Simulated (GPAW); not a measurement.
Core level calculation, with input and output: SiH₂S₂ (part 1 of 2)

System: SiH₂S₂, SMILES S[Si]S.
Method: DELTA-SCF (LDA (PW92))/real-space grid, scalar-relativistic datasets (GPAW 26.7.0).

The geometry comes from this level: PBE0-D4/def2-TZVP. Figures and captions count atoms from 1; the log counts them from 0 in places.

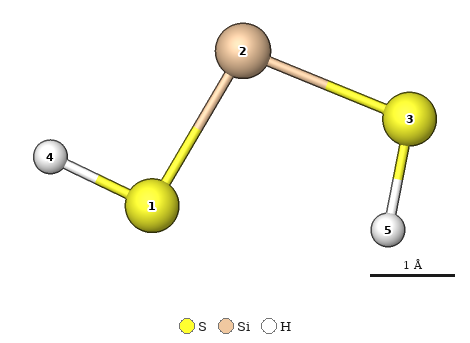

Fig. 1: The input geometry (ball-and-stick view, seen on its broad side; atoms are numbered from 1 in the order of the input). Bond lengths as drawn: H–S 1.34 to 1.35 Å and S–Si 2.14 to 2.15 Å.

**Input file (mol.py)**
```python
import numpy as np
from ase import Atoms
from ase.units import Bohr
from gpaw import GPAW, setup_paths
from gpaw.atom.configurations import parameters
from gpaw.atom.generator import Generator

# Structure
positions_bohr = np.array(
              [[ -1.210748,  -1.934702,  -1.022720],
               [ -1.238149,   1.830956,   0.449377],
               [  2.695694,   2.111391,   1.387437],
               [ -3.693848,  -1.969473,  -1.559213],
               [  3.541536,  -0.177445,   0.666884]])
atoms = Atoms(['S', 'Si', 'S', 'H', 'H'], positions=positions_bohr * Bohr)
atoms.center(vacuum=4.5)

# Ground state
calc = GPAW(mode='fd',
            maxiter=60,
            poissonsolver={'name': 'MomentCorrectionPoissonSolver', 'poissonsolver': 'fast', 'moment_corrections': 4},
            xc='LDA',
            random=True,
            symmetry='off',
            h=0.15,
            occupations={'name': 'methfessel-paxton', 'width': 0.2},
            txt='-')
atoms.calc = calc
e0 = atoms.get_potential_energy() + calc.get_reference_energy()

# Core-hole setup
Generator('Si', xcname='LDA', scalarrel=True, corehole=(1, 0, 1.0), nofiles=True, txt=None).run(name='ch1s', **parameters['Si'])
setup_paths.insert(0, '.')
atoms[1].magmom = 1
# The dataset lacks one core electron: charge -1 puts it into the valence
calc = GPAW(mode='fd',
            h=0.15,
            xc='LDA',
            charge=-1,
            occupations={'name': 'methfessel-paxton', 'width': 0.2, 'fixmagmom': True},
            maxiter=60,
            poissonsolver={'name': 'MomentCorrectionPoissonSolver', 'poissonsolver': 'fast', 'moment_corrections': 4},
            symmetry='off',
            random=True,
            setups={1: 'ch1s'},
            spinpol=True,
            txt='-')
atoms.calc = calc
e1 = atoms.get_potential_energy() + calc.get_reference_energy()
be = e1 - e0
print(f'Si 1s first excitation  {be:.2f} eV')
```

Machine: 1 thread of Arm Neoverse V1, 24 GiB of memory available, shared host.

Run as:
```bash
python3 -u mol.py | tee mol.out
```

**Output**
```
__  _  _
 | _ |_)|_||  |
 |__||  | ||/\| - 26.7.0

units:  Angstrom and eV
cores:  1
OpenMP: False

Versions:
  Python: 3.12.14
  ASE:    3.29.0
  Numpy:  2.5.5
  Scipy:  1.18.1
  Libxc:  7.0.0

        _gpaw.cpython-312-aarch64-linux-gnu.so

Input parameters:
  mode=FD(),
  h=0.15,
  maxiter=60,
  occupations=Occupations(name='methfessel-paxton', width=0.2),
  poissonsolver=PoissonSolver(name='MomentCorrectionPoissonSolver', poissonsolver='fast', moment_corrections=4),
  random=True,
  symmetry=Symmetry(point_group=False, time_reversal=False),
  xc=XC(name='LDA')
Initializing wave functions with random numbers
        .-------------------------------.
       /|                               |
      / |                               |
     /  |                               |
    /   |                               |
   /    |                               |
  /     |                               |
 *      |                               |
 |      |                S              |
 |      |           Si                  |
 |      |                H              |
 |      |         S                     |
 |      |      H                        |
 |      .-------------------------------.
 |     /                               /
 |    /                               /
 |   /                               /
 |  /                               /
 | /                               /
 |/                               /
 *-------------------------------*

Atoms  # Å, Bohr magnetons
|   | symbol |        x |        y |        z |    initial magnetic moments |
|---|--------|----------|----------|----------|-----------------------------|
| 0 |      S | 5.814000 | 4.518400 | 4.783900 | ( 0.0000,  0.0000,  0.0000) |
| 1 |     Si | 5.799500 | 6.511100 | 5.562900 | ( 0.0000,  0.0000,  0.0000) |
| 2 |      S | 7.881200 | 6.659500 | 6.059300 | ( 0.0000,  0.0000,  0.0000) |
| 3 |      H | 4.500000 | 4.500000 | 4.500000 | ( 0.0000,  0.0000,  0.0000) |
| 4 |      H | 8.328800 | 5.448300 | 5.678000 | ( 0.0000,  0.0000,  0.0000) |

Unit cell  # Å
| periodic |         x |         y |         z |   lengths |    angles |
|----------|-----------|-----------|-----------|-----------|-----------|
|       no | 12.828800 |  0.000000 |  0.000000 | 12.828800 | 90.000000 |
|       no |  0.000000 | 11.159500 |  0.000000 | 11.159500 | 90.000000 |
|       no |  0.000000 |  0.000000 | 10.559300 | 10.559300 | 90.000000 |

Number of symmetries: 1
Symmetry operations  # r_c * U_cc + t_c -> r_c
|   | kind |            matrix            |
|---|------|------------------------------|
| 0 |  E   |  1, 0, 0,  0, 1, 0,  0, 0, 1 |

BZ-sampling:
  Number of BZ points: 1
  Number of IBZ points: 1

  Monkhorst-Pack size: [1, 1, 1]
  Monkhorst-Pack shift: [0, 0, 0]

K-points  # in reciprocal-cell coordinates
|   |                                coordinates |     weight |
|---|--------------------------------------------|------------|
| 0 | (  0.00000000,   0.00000000,   0.00000000) | 1.00000000 |

Uniform wave function grid shape: (np.int64(83), np.int64(75), np.int64(71))
Spin-components: 1 (collinear spins)
Bands:           14
Projectors:      21
Spin-degeneracy: 2
Datatype:        float64

  Storage: CPU
  Wave functions: 49_501_200 bytes (49_501_200 per core)

Parallelization:
  kpt:    1
  domain: 1
  band:   1

Density:
  Valence electrons: 18.0
  Components: 1
  Grid points: [84 76 72]
  Charge: 0.0  # |e|

Potential:
  Grid points: [84 76 72]

species:
  S:
    name:    Sulfur
    Z:       16.0
    valence: 6
    core:    10
    charge:  0.0  # [|e|]
    file:    S.LDA.gz
    compensation charges:
      type: gauss
      rc: 0.24  # [Å]
      lmax: 2
    cutoffs:
      filter: 1.77  # [Å]
      core: 1.66  # [Å]
    projectors
    | kind |    occ | energy [eV] | rcut [Å] |
    |------|--------|-------------|----------|
    |   3s |  2.000 |     -17.278 |    0.974 |
    |   3p |  4.000 |      -7.106 |    0.979 |
    |    s |        |       9.933 |    0.974 |
    |    p |        |      20.105 |    0.979 |
    |    d |        |       0.000 |    0.900 |

    Using partial waves for S as LCAO basis

  Si:
    name:    Silicon
    Z:       14.0
    valence: 4
    core:    10
    charge:  0.0  # [|e|]
    file:    Si.LDA.gz
    compensation charges:
      type: gauss
      rc: 0.33  # [Å]
      lmax: 2
    cutoffs:
      filter: 1.86  # [Å]
      core: 2.06  # [Å]
    projectors
    | kind |    occ | energy [eV] | rcut [Å] |
    |------|--------|-------------|----------|
    |   3s |  2.000 |     -10.878 |    1.058 |
    |   3p |  2.000 |      -4.162 |    1.058 |
    |    s |        |      16.334 |    1.058 |
    |    p |        |      23.049 |    1.058 |
    |    d |        |       0.000 |    1.058 |

    Using partial waves for Si as LCAO basis

  H:
    name:    Hydrogen
    Z:       1.0
    valence: 1
    core:    0
    charge:  0.0  # [|e|]
    file:    H.LDA.gz
    compensation charges:
      type: gauss
      rc: 0.15  # [Å]
      lmax: 2
    cutoffs:
      filter: 0.85  # [Å]
      core: 0.53  # [Å]
    projectors
    | kind |    occ | energy [eV] | rcut [Å] |
    |------|--------|-------------|----------|
    |   1s |  1.000 |      -6.353 |    0.476 |
    |    s |        |      20.858 |    0.476 |
    |    p |        |       0.000 |    0.476 |

    Using partial waves for H as LCAO basis

Reference energy: -29532.138986  # eV

eigensolver:
  PPCG
  Converge bands: occupied
  niter=2

density mixing:
  MSR1-Mixer
  Pratt-step length: 0.05
  Maximum mixing coefficient: 0.75
  Old densities: 10
  SVD Regularization: 0.005
  Good broyden scale: 1.0
  Trust region scale: 1.0
  Backstep threshold: 4.0
  History deletion threshold: 6.0
  Fourier metric: weight=20.0, sigma=0.015

occupation numbers:
  Methfessel-Paxton:
    width: 0.2000  # eV
    order: 0

FastPoissonSolver using
    Stencil: 6*3+1=19 point O(h^6) finite-difference Laplacian
    FFT axes: []
    FST axes: [np.int64(2), np.int64(1), np.int64(0)]

    1 moment corrections:
      [center] range(0, 4)
xc functional:
  name: None
interpolation: tri-quintic # 5. degree polynomial

Initialization done in: 9.314 s

convergence criteria:
- Maximum [total energy] change in last 3 cyles: 0.0005 eV / valence electron
- Maximum integral of absolute [dens]ity change: 0.0001 electrons / valence electron
- Maximum integral of absolute [eigenst]ate change: 4e-08 eV^2 / valence electron
maximum number of iterations: 60

SCF iterations
|iter     |     time |      energy | eigst |  dens |
|---------|----------|-------------|-------|-------|
|iter:   1| 00:00:11 |  685.007762 | +5.11 |       |
|iter:   2| 00:00:13 |  270.607232 | +3.82 | +0.24 |
|iter:   3| 00:00:15 |   59.680733 | +3.74 | +0.07 |
|iter:   4| 00:00:17 |  -32.047495 | +3.15 | -0.58 |
|iter:   5| 00:00:19 |  -41.389807 | +2.26 | -0.35 |
|iter:   6| 00:00:21 |  -37.342636 | +1.48 | -0.34 |
|iter:   7| 00:00:23 |  -24.858209 | +1.45 | -0.39 |
|iter:   8| 00:00:25 |  -24.886888 | +0.56 | -0.67 |
|iter:   9| 00:00:27 |  -24.236710 | +0.01 | -0.71 |
|iter:  10| 00:00:29 |  -23.561475 | -0.37 | -0.77 |
|iter:  11| 00:00:31 |  -23.122339 | -0.79 | -0.83 |
|iter:  12| 00:00:33 |  -21.552307 | +0.20 | -0.89 |
|iter:  13| 00:00:35 |  -21.777234 | +0.23 | -1.14 |
|iter:  14| 00:00:37 |  -21.409975 | -0.00 | -1.20 |
|iter:  15| 00:00:39 |  -21.406131 | -0.98 | -1.72 |
|iter:  16| 00:00:41 |  -21.406996c| -2.11 | -2.13 |
|iter:  17| 00:00:43 |  -21.407856c| -3.03 | -2.60 |
|iter:  18| 00:00:45 |  -21.408059c| -3.84 | -3.00 |
|iter:  19| 00:00:47 |  -21.408081c| -4.48 | -3.47 |
|iter:  20| 00:00:48 |  -21.408086c| -5.14 | -3.87 |
|iter:  21| 00:00:50 |  -21.408086c| -5.75 | -4.52c|
|iter:  22| 00:00:52 |  -21.408086c| -6.44 | -4.88c|
|iter:  23| 00:00:54 |  -21.408086c| -7.01 | -5.35c|
|iter:  24| 00:00:56 |  -21.408086c| -7.57c| -5.67c|

Converged in 24 steps
SCF loop duration: 46.426 s (1.934 s/step)
Energy contributions relative to reference atoms: (reference = -29532.138986)

Energy contributions:
  Kinetic:          25.835342
  Coulomb:         -28.465133
  Zero:              0.219593
  External:          0.000000
  Xc:              -18.997888
  Entropy:          -0.000000
  Spinorbit:         0.000000
  ----------------------------
  Free energy:     -21.408086
  Extrapolated:    -21.408086

dipole moment: (-0.128182, -0.134700, -0.079654)  # |e|*Ang
```
